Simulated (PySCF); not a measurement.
## Electronic structure of C4H8OS in real space

Input file:

```
{"job": {"kind": "uv", "xc": "CAM-B3LYP", "basis": "def2-SVPD", "nstates": 5, "ntriplets": 2}, "charge": 0, "multiplicity": 1}
C     -0.839013     1.612704     0.012721
C     -0.659122     0.264300     0.035333
C     -1.371237    -0.823987    -0.725337
S      0.526253    -0.428181     1.382005
C      1.698501    -0.463768     0.045902
O      0.919230     0.683966     2.204527
H     -0.396097     2.226132     0.787451
H     -1.455979     1.993074    -0.779233
H     -1.193201    -1.765456    -0.138307
H     -2.580848    -0.544387    -0.780599
H     -0.916188    -0.774891    -1.841720
H      2.682570    -0.655816     0.479943
H      1.291520    -1.171998    -0.734064
H      1.819935     0.580822    -0.447471
```

Run with:

```sh
OMP_NUM_THREADS=1 python probes_run.py task.json out
```

Geometry: GFN2-xTB, normal-mode sample at 300 K.

Method: CAM-B3LYP/def2-SVPD, SCF density, gas phase (PySCF 2.14.0).

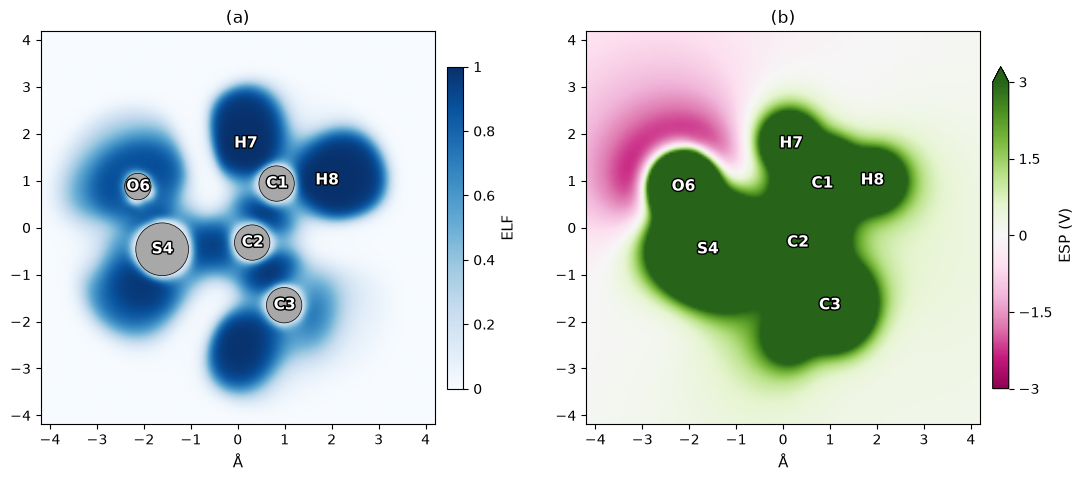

Figure 1. (a) ELF; (b) electrostatic potential on the plane of atoms C1, C2 and S4. Grey discs cover the atomic cores in the ELF map.

What do the fields say about this system?

Answer.
- Atoms in the plane: C, S, O and H.
- C–C (1.36 Å): the ELF peaks at about 0.95 between the atoms; localised, covalent bonding.
- S–O (1.44 Å): the ELF peaks at about 0.80 between the atoms, as expected for a short, strongly polar bond.
- C–H (1.07 Å): the ELF climbs to about 1 towards the hydrogen, as it does in any bond to H; an ordinary covalent bond to hydrogen.
- C–C (1.51 Å): the ELF peaks at about 0.95 between the atoms; a covalent bond.
- C–S (1.92 Å): the ELF peaks at about 0.95 between the atoms (localised, covalent bonding).
- The ELF also peaks beside S4 and O6, away from the bonds: lone-pair regions.
- Outside the dense part of the molecule the potential is most negative (−2.3 V) near O6.

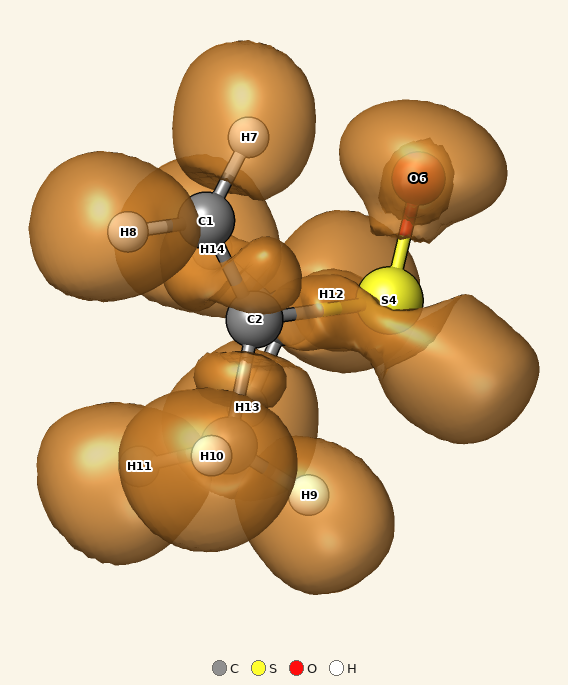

Figure 2. Isosurface of the ELF at 0.75 (orange), seen at an oblique angle. Core shells and regions of very low density are left out.

Where are the electrons localised?

Answer. At this value the surface marks out two regions between bonded C–C atoms (shared pairs), eight regions around hydrogen nuclei, one region on O in which the atom's valence shell and bonds are merged and one region on S in which the atom's valence shell and bonds are merged.

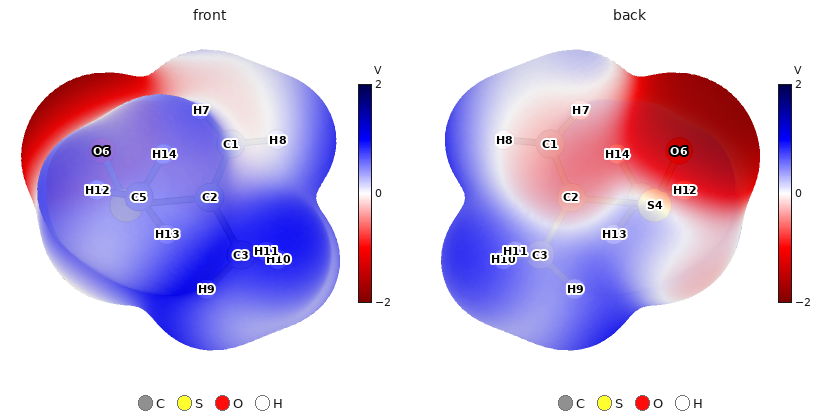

Figure 3. The molecular electrostatic potential painted on the density surface at 0.001 e/bohr³, seen from the front and from behind; red is negative and blue positive.

Which sites attract a positive test charge, and which a negative one?

Answer. A positive charge is drawn to the negative regions and a negative charge to the positive ones. The most negative region (about −1.8 V, or −42 kcal/mol for a unit charge) lies over O6, the most positive (about +1.0 V, or +23 kcal/mol for a unit charge) over H13. O6 is the likeliest acceptor of a hydrogen bond.

How polar is the molecule by this calculation?

Answer. Its dipole moment is 3.82 D.

The TDDFT CAM-B3LYP/def2-SVPD run behind this (14 atoms in its input) needed 33 s of wall time on one thread of Arm Neoverse V1, with a peak memory of 0.9 GiB. The host was shared with other jobs, which can slow a run.
